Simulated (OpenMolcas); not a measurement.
# C5H10O: excited-state calculation (part 1 of 2)

- system: C5H10O, multiplicity 3
- method: CASPT2/ANO-RCC-VDZP, DKH2 (OpenMolcas 26.06)

The geometry is that of the parent species in another charge or spin state. The geometry comes from this level: GFN2-xTB.

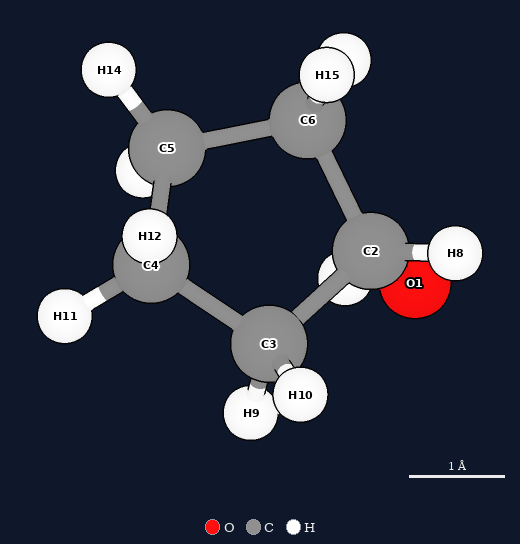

The structure as given in the input (ball-and-stick view, seen at a tilt; atoms are numbered from 1 in the order of the input).

## Summary

```json
{"quantity": "outcome", "value": "converged"}
{"quantity": "total energy", "value": "−270.903423 hartree"}
{"quantity": "CASSCF energy", "value": "−270.091949 hartree"}
{"quantity": "basis functions", "value": "134"}
{"quantity": "hardware", "value": "1 thread of Arm Neoverse V1, 24 GiB of memory available, shared host"}
{"quantity": "wall time", "value": "53 s"}
{"quantity": "peak memory", "value": "0.15 GiB"}
```

## Input file
```
>>> EXPORT MOLCAS_PRINT=2

&gateway
  coord
  16
  angstrom
  O        0.456620       2.023190       0.783670
  C        0.343720       0.629560       0.957640
  C        1.269690      -0.159000       0.000160
  C        0.359490      -1.073450      -0.826850
  C       -1.003590      -0.386740      -0.781740
  C       -1.076860       0.115050       0.657880
  H        0.189820       2.236640      -0.118070
  H        0.613220       0.470260       2.004330
  H        1.791740       0.552120      -0.642290
  H        2.022810      -0.724060       0.545740
  H        0.726830      -1.211550      -1.842850
  H        0.286760      -2.054200      -0.354980
  H       -1.026550       0.452600      -1.480660
  H       -1.821690      -1.059910      -1.032570
  H       -1.316290      -0.712590       1.325890
  H       -1.815730       0.902070       0.804700
  basis = ANO-RCC-VDZP
  group = NoSym
  ricd

&seward

&rasscf
  fileorb = $CurrDir/step2.RasOrb
  spin = 3
  nactel = 10 0 0
  inactive = 19
  ras2 = 10
  orblisting = Nothing
  orbappear = Compact

&caspt2
  imaginary = 0.2

&rassi
  nrofjobiphs = 1 all
  iphnames
  JOBMIX
  ejob
```

Launched with:
```bash
export MOLCAS_MEM=1860
pymolcas step4.input > step4.log
```

## The program's output
```
--- Start Module: gateway ---

                                              &GATEWAY

                       available to each process: 1.9 GB of memory, 1 thread

++    Symmetry information:
      ---------------------

                    Character Table for C1

                             E
                    a        1  x, y, xy, Rz, z, xz, Ry, yz, Rx, I
--

++    Basis set information:
      ----------------------

      Basis set label: O.ANO-RCC...3S2P1D.

      Electronic valence basis set:
      ------------------
      Associated Effective Charge   8.000000 au
      Associated Actual Charge      8.000000 au
      Nuclear Model: Point charge

      Shell  nPrim  nBasis  Cartesian Spherical Contaminant
         s      14       3        X
         p       9       2        X
         d       4       1                 X

      Basis set label: C.ANO-RCC...3S2P1D.

      Electronic valence basis set:
      ------------------
      Associated Effective Charge   6.000000 au
      Associated Actual Charge      6.000000 au
      Nuclear Model: Point charge

      Shell  nPrim  nBasis  Cartesian Spherical Contaminant
         s      14       3        X
         p       9       2        X
         d       4       1                 X

      Basis set label: H.ANO-RCC...2S1P.

      Electronic valence basis set:
      ------------------
      Associated Effective Charge   1.000000 au
      Associated Actual Charge      1.000000 au
      Nuclear Model: Point charge

      Shell  nPrim  nBasis  Cartesian Spherical Contaminant
         s       8       2        X
         p       4       1        X
--

++    Molecular structure info:
      -------------------------

                    ************************************************
                    **** Cartesian Coordinates / bohr, angstrom ****
                    ************************************************

     Center  Label                x              y              z                     x              y              z
        1      O1               0.862887       3.823275       1.480922              0.456620       2.023190       0.783670
        2      C2               0.649537       1.189696       1.809677              0.343720       0.629560       0.957640
        3      C3               2.399366      -0.300466       0.000302              1.269690      -0.159000       0.000160
        4      C4               0.679338      -2.028527      -1.562520              0.359490      -1.073450      -0.826850
        5      C5              -1.896510      -0.730833      -1.477275             -1.003590      -0.386740      -0.781740
        6      C6              -2.034970       0.217413       1.243213             -1.076860       0.115050       0.657880
        7      H7               0.358708       4.226637      -0.223120              0.189820       2.236640      -0.118070
        8      H8               1.158818       0.888663       3.787635              0.613220       0.470260       2.004330
        9      H9               3.385898       1.043356      -1.213752              1.791740       0.552120      -0.642290
       10      H10              3.822557      -1.368275       1.031299              2.022810      -0.724060       0.545740
       11      H11              1.373510      -2.289498      -3.482482              0.726830      -1.211550      -1.842850
       12      H12              0.541898      -3.881875      -0.670815              0.286760      -2.054200      -0.354980
       13      H13             -1.939898       0.855290      -2.798042             -1.026550       0.452600      -1.480660
       14      H14             -3.442495      -2.002940      -1.951275             -1.821690      -1.059910      -1.032570
       15      H15             -2.487428      -1.346600       2.505569             -1.316290      -0.712590       1.325890
       16      H16             -3.431232       1.704665       1.520663             -1.815730       0.902070       0.804700

                    *************************************************
                    **** InterNuclear Distances / bohr, angstrom ****
                    *************************************************

     Atom centers         bohr        angstrom
    7 H7        1 O1      1.822267        0.964302
   10 H10       3 C3      2.056366        1.088182
   14 H14       5 C5      2.057426        1.088743
   11 H11       4 C4      2.058211        1.089159
   16 H16       6 C6      2.058748        1.089443
   15 H15       6 C6      2.060193        1.090207
   12 H12       4 C4      2.061293        1.090789
    9 H9        3 C3      2.062288        1.091316
   13 H13       5 C5      2.064484        1.092478
    8 H8        2 C2      2.064535        1.092505
    2 C2        1 O1      2.662581        1.408977
    6 C6        5 C5      2.884336        1.526325
    5 C5        4 C4      2.885527        1.526955
    4 C4        3 C3      2.896050        1.532524
    6 C6        2 C2      2.910807        1.540332
    3 C3        2 C2      2.925120        1.547907
   10 H10       9 H9      3.323686        1.758819
   12 H12      11 H11     3.336572        1.765638
   14 H14      13 H13     3.338306        1.766556
   16 H16      15 H15     3.342309        1.768674
    7 H7        2 C2      3.666041        1.939985
    8 H8        1 O1      3.744389        1.981445
   12 H12       5 C5      4.065130        2.151174
   15 H15       5 C5      4.073254        2.155473
    9 H9        2 C2      4.080467        2.159290
   13 H13       4 C4      4.086968        2.162730
   12 H12       3 C3      4.089875        2.164269
   13 H13       6 C6      4.092391        2.165600
   15 H15       2 C2      4.093606        2.166243
    9 H9        4 C4      4.108962        2.174369
   16 H16       2 C2      4.123275        2.181943
   10 H10       4 C4      4.128396        2.184653
   14 H14       6 C6      4.137130        2.189275
    8 H8        6 C6      4.138229        2.189857
   11 H11       3 C3      4.139857        2.190718
   14 H14       4 C4      4.140204        2.190902
   11 H11       5 C5      4.140450        2.191032
   10 H10       2 C2      4.149355        2.195744
   16 H16       5 C5      4.156278        2.199408
    8 H8        3 C3      4.158951        2.200822
   10 H10       8 H8      4.448220        2.353897
   15 H15       8 H8      4.464885        2.362715
   12 H12      10 H10     4.469687        2.365257
    9 H9        7 H7      4.503167        2.382973
    6 C6        4 C4      4.503760        2.383287
   11 H11       9 H9      4.506079        2.384515
    5 C5        3 C3      4.563223        2.414754
    5 C5        2 C2      4.579829        2.423541
   14 H14      12 H12     4.587523        2.427612
   15 H15      14 H14     4.605040        2.436882
   13 H13      11 H11     4.619180        2.444365
    9 H9        1 O1      4.621126        2.445395
    6 C6        1 O1      4.632097        2.451200
    6 C6        3 C3      4.634260        2.452345
    3 C3        1 O1      4.643086        2.457015
   16 H16      13 H13     4.647228        2.459207
    4 C4        2 C2      4.661498        2.466758
   16 H16       1 O1      4.788481        2.533955
   13 H13       7 H7      4.824914        2.553234
   16 H16       7 H7      4.874912        2.579692
    7 H7        6 C6      4.894252        2.589927
    7 H7        3 C3      4.970802        2.630435
   14 H14      11 H11     5.061681        2.678526
   15 H15      12 H12     5.068910        2.682352
   16 H16      14 H14     5.079450        2.687929
   16 H16       8 H8      5.183974        2.743241
   15 H15       4 C4      5.200267        2.751863
   12 H12       6 C6      5.206527        2.755175
   11 H11      10 H10     5.217346        2.760901
    8 H8        7 H7      5.279053        2.793555
   13 H13       3 C3      5.291098        2.799929
   13 H13       2 C2      5.296044        2.802546
    9 H9        8 H8      5.477014        2.898311
   13 H13       9 H9      5.559627        2.942028
    9 H9        5 C5      5.578622        2.952080
    7 H7        5 C5      5.588866        2.957500
   15 H15       3 C3      5.590305        2.958262
   12 H12       2 C2      5.646704        2.988107
--

            Nuclear Potential Energy            257.15328973 au

--- Stop Module: gateway /rc=_RC_ALL_IS_WELL_ ---

--- Start Module: seward ---

                                              &SEWARD

                       available to each process: 1.9 GB of memory, 1 thread

               SEWARD will generate:
                  Multipole Moment integrals up to order  2
                  Kinetic Energy integrals
                  Nuclear Attraction integrals (point charge)
                  One-Electron Hamiltonian integrals
                  Velocity integrals
                  Relativistic Douglas-Kroll-Hess integrals:
                    - Parametrization         : EXP
                    - DKH order of Hamiltonian: 2
                    - DKH order of Properties : 0
                         - multipole moment operators
                         - electric potential operators
                         - contact operators
                  Orbital angular momentum around (  0.1243   0.4546   0.2596 )
                  Velocity quadrupole around (  0.1243   0.4546   0.2596 )
                  Atomic mean-field integrals
                  RI decomposed two-electron repulsion integrals stored Cholesky style
                   - acCD auxiliary basis
                   - CD Threshold:   1.00E-04

                   Integrals are discarded if absolute value <: 1.00E-14
                   Integral cutoff threshold is set to       <: 1.00E-16

            Nuclear Potential Energy            257.15328973 au

      Basis set specifications :
      Symmetry species         a
      Basis functions          134

--- Stop Module: seward /rc=_RC_ALL_IS_WELL_ ---
--- Module seward spent 6 seconds ---

--- Start Module: rasscf ---

                                              &RASSCF

                       available to each process: 1.9 GB of memory, 1 thread

      Header of the ONEINT file:
      --------------------------

      OrdInt status: non-squared

      Cartesian coordinates in angstrom:
      -----------------------------------------------------
      No.  Label        X            Y            Z
      -----------------------------------------------------
       1   O1         0.45662000   2.02319000   0.78367000
       2   C2         0.34372000   0.62956000   0.95764000
       3   C3         1.26969000  -0.15900000   0.00016000
       4   C4         0.35949000  -1.07345000  -0.82685000
       5   C5        -1.00359000  -0.38674000  -0.78174000
       6   C6        -1.07686000   0.11505000   0.65788000
       7   H7         0.18982000   2.23664000  -0.11807000
       8   H8         0.61322000   0.47026000   2.00433000
       9   H9         1.79174000   0.55212000  -0.64229000
      10   H10        2.02281000  -0.72406000   0.54574000
      11   H11        0.72683000  -1.21155000  -1.84285000
      12   H12        0.28676000  -2.05420000  -0.35498000
      13   H13       -1.02655000   0.45260000  -1.48066000
      14   H14       -1.82169000  -1.05991000  -1.03257000
      15   H15       -1.31629000  -0.71259000   1.32589000
      16   H16       -1.81573000   0.90207000   0.80470000
      -----------------------------------------------------
      Nuclear repulsion energy =  257.15328973

++    Wave function specifications:
      -----------------------------

      Number of closed shell electrons          38
      Number of electrons in active shells      10
      Max number of holes in RAS1 space          0
      Max nr of electrons in RAS3 space          0
      Number of inactive orbitals               19
      Number of active orbitals                 10
      Number of secondary orbitals             105
      Spin quantum number                      1.0
      State symmetry                             1
--

++    Orbital specifications:
      -----------------------

      Symmetry species                           1
                                                 a
      Frozen orbitals                            0
      Inactive orbitals                         19
      Active orbitals                           10
      RAS1 orbitals                              0
      RAS2 orbitals                             10
      RAS3 orbitals                              0
      Secondary orbitals                       105
      Deleted orbitals                           0
      Number of basis functions                134
--

++    CI expansion specifications:
      ----------------------------

      Number of CSFs                         29700
      Number of determinants                 44100
      Number of root(s) required                 1
      Root chosen for geometry opt.              1
      CI root used                               1

      highest root included in the CI            1
      max. size of the explicit Hamiltonian    200
--

++    Optimization specifications:
      ----------------------------

      RASSCF algorithm: LK RI/DF
      Maximum number of macro iterations       200
      Maximum number of SX iterations          100
      Threshold for RASSCF energy            1.000E-08
      Threshold for max MO rotation          1.000E-01
      Threshold for max BLB element          1.000E-04
      Level shift parameter                  5.000E-01
      Make Quasi-Newton update
--

      The MO-coefficients are taken from the file:
      step2.RasOrb
      Title: RASSCF average (pseudo-natural) orbitals

      Total molecular charge    0.00

      ************************************************************************************************************************
      *                                            Wave function control section                                             *
      ************************************************************************************************************************

                                         RASSCF iterations: Energy and convergence statistics
                                         ----------------------------------------------------

          iter iter root      energy       change     param      element    value   shift minimum  type update hh:mm:ss
 Nr of preliminary CI iterations:   5
        1   1   27    1  -270.06627658    0.00E+00   1.32E-01*  24  46 1 -3.02E-02*  0.41   0.00    SX    NO    0:00:01
        2   4   14    1  -270.07467458   -8.40E-03*  8.93E-02   24  46 1 -1.29E-02*  0.41   0.00    SX    NO    0:00:00
        3   4   25    1  -270.07687505   -2.20E-03*  2.13E-01*  24  46 1 -6.04E-03*  0.41   0.00    SX    NO    0:00:00
        4   6   30    1  -270.08135173   -4.48E-03*  2.72E-01*  29  46 1 -4.08E-03*  0.41   0.00    SX    NO    0:00:01
        5   5   11    1  -270.08782113   -6.47E-03*  2.45E-01*  29  46 1 -3.57E-03*  0.41   1.87    QN   YES    0:00:00
        6   5   12    1  -270.09108268   -3.26E-03* -7.14E-02   24  46 1  5.13E-03*  0.41   1.24    QN   YES    0:00:00
        7   3   12    1  -270.09151193   -4.29E-04* -3.37E-02   24  46 1  3.19E-03*  0.41   1.56    QN   YES    0:00:00
        8   4   11    1  -270.09171603   -2.04E-04* -1.10E-02   25  46 1 -1.74E-03*  0.41   1.52    QN   YES    0:00:00
        9   4   11    1  -270.09182363   -1.08E-04*  1.21E-02   24  46 1 -1.23E-03*  0.41   1.77    QN   YES    0:00:00
       10   4   11    1  -270.09189881   -7.52E-05*  7.98E-03   24  46 1 -1.66E-03*  0.41   1.60    QN   YES    0:00:00
       11   4   11    1  -270.09193397   -3.52E-05*  3.82E-03   24  46 1 -9.63E-04*  0.41   1.46    QN   YES    0:00:00
       12   4    9    1  -270.09194476   -1.08E-05* -1.74E-03    7  24 1 -4.30E-04*  0.41   1.35    QN   YES    0:00:00
       13   4    9    1  -270.09194741   -2.64E-06* -1.11E-03    7  24 1 -3.57E-04*  0.41   1.37    QN   YES    0:00:00
       14   4    8    1  -270.09194829   -8.79E-07* -6.74E-04    7  24 1 -2.54E-04*  0.41   1.45    QN   YES    0:00:00
       15   5    8    1  -270.09194868   -3.95E-07*  5.31E-04    7  24 1 -1.55E-04*  0.41   1.47    QN   YES    0:00:00
       16   4    8    1  -270.09194887   -1.94E-07*  3.46E-04    7  24 1 -7.54E-05   0.41   1.57    QN   YES    0:00:00
       17   4    8    1  -270.09194898   -1.02E-07*  2.70E-04   24  46 1 -4.04E-05   0.41   1.60    QN   YES    0:00:00
       18   4    8    1  -270.09194903   -5.42E-08*  2.58E-04   24  46 1 -2.51E-05   0.41   1.46    QN   YES    0:00:00
       19   3    8    1  -270.09194906   -2.87E-08*  2.27E-04   17  24 1  1.75E-05   0.41   1.54    QN   YES    0:00:00
       20   3    7    1  -270.09194908   -1.67E-08* -1.67E-04   24  46 1  1.26E-05   0.41   1.52    QN   YES    0:00:00
       21   3    6    1  -270.09194908   -8.42E-09  -8.99E-05   24  46 1  1.19E-05   0.41   1.45    QN   YES    0:00:00
      Convergence after 21 iterations
       22   1    6    1  -270.09194909   -2.71E-09  -8.99E-05   13  24 1  3.51E-06   0.41   1.45    QN   YES    0:00:00
```
